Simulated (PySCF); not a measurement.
C₄H₁₆BNSi₂

```
atom    x (Å)    y (Å)    z (Å)
   C  -2.9835   2.0737   0.5723
   B  -3.2648   0.5824   0.1650
  Si  -1.9037  -0.7932   0.4034
   N  -2.5116  -2.3122  -0.1851
  Si   0.0271  -0.4585  -0.8561
   C   1.5448  -0.2287   0.2767
   C   2.8303   0.0605  -0.4895
   C   4.0269   0.2363   0.4389
   H  -3.8474   2.5615   1.0234
   H  -2.7793   2.6364  -0.3417
   H  -2.1302   2.2222   1.2308
   H  -4.2942   0.3679  -0.3609
   H  -1.4656  -0.9266   1.8287
   H  -1.9041  -3.1151  -0.2080
   H  -3.4350  -2.6061   0.0889
   H   0.3653  -1.5444  -1.7923
   H  -0.0430   0.7508  -1.7003
   H   1.3592   0.5887   0.9772
   H   1.6919  -1.1231   0.8864
   H   2.6992   0.9663  -1.0853
   H   3.0292  -0.7594  -1.1832
   H   4.9302   0.4428  -0.1313
   H   4.1897  -0.6660   1.0253
   H   3.8571   1.0636   1.1254
```

Geometry: GFN2-xTB.

Theory: PBE0/pcSseg-1, SCF density, gas phase, non-relativistic (PySCF).

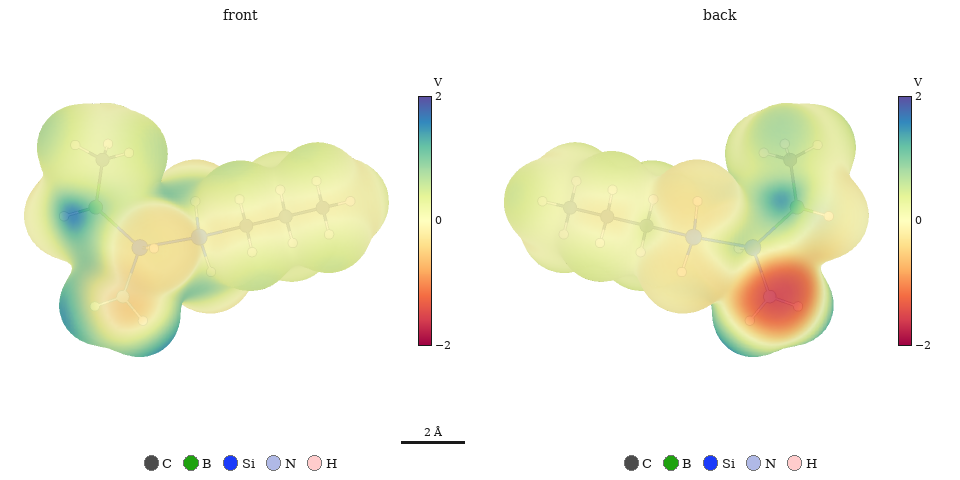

Figure 1. The electrostatic potential painted on the density surface at 0.002 e/bohr³, seen from the front and from behind; red is negative and blue positive.

Question: Where is the surface potential most negative and most positive?

Answer: The most negative region (about −1.5 V) lies over N4, the most positive (about +1.4 V) over B2, H14 and H15. N4 is a likely acceptor of a hydrogen bond.

Question: What dipole moment does the calculation give?

Answer: Its dipole moment is 0.95 D.

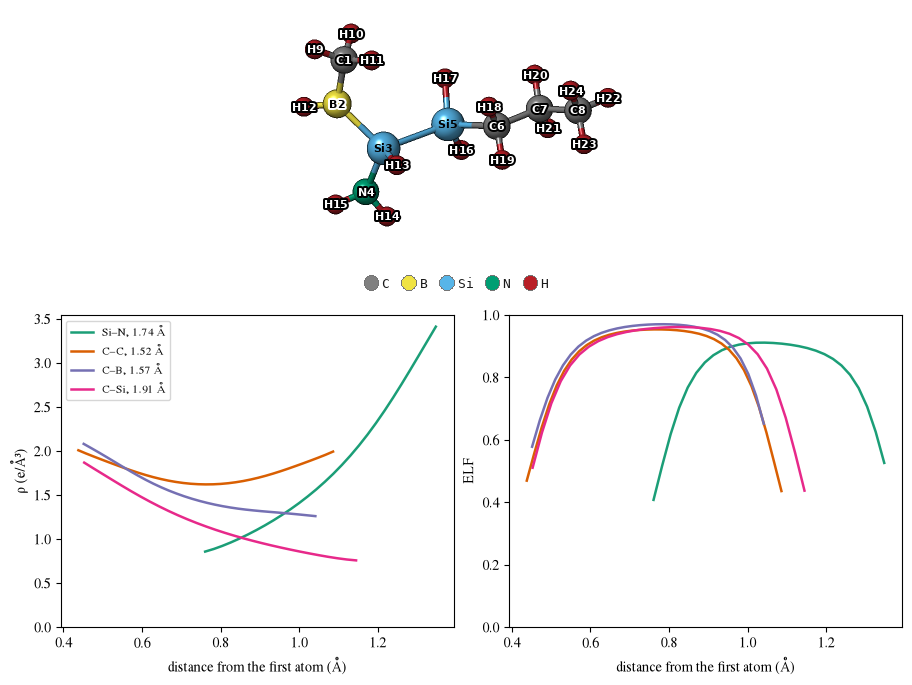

Figure 2. Electron density and electron localisation function along straight lines between neighbouring atoms. The curves leave out the atomic cores. The structure is drawn too.

Question: Compare the contacts.

Answer: Si–N (1.74 Å): ρ at the midpoint is about 1.1 e/Å³; the ELF peaks at about 0.90 between the atoms, as expected for a polar covalent bond.
C–C (1.52 Å): the density is about 1.6 e/Å³ at the midpoint; the ELF peaks at about 0.95 between the atoms, as expected for a covalent bond.
C–B (1.57 Å): ρ at the midpoint is about 1.4 e/Å³; the ELF peaks at about 1 between the atoms (a covalent bond).
C–Si (1.91 Å): the density is about 0.9 e/Å³ at the midpoint; the ELF peaks at about 0.95 between the atoms, as expected for a covalent bond.

Cost: the PBE0/pcSseg-1 NMR shielding run behind this (24 atoms in its input) took 3.2 min on one thread of Intel Xeon at 2.5 GHz, with a peak memory of 1.1 GiB. The host was shared with other jobs.
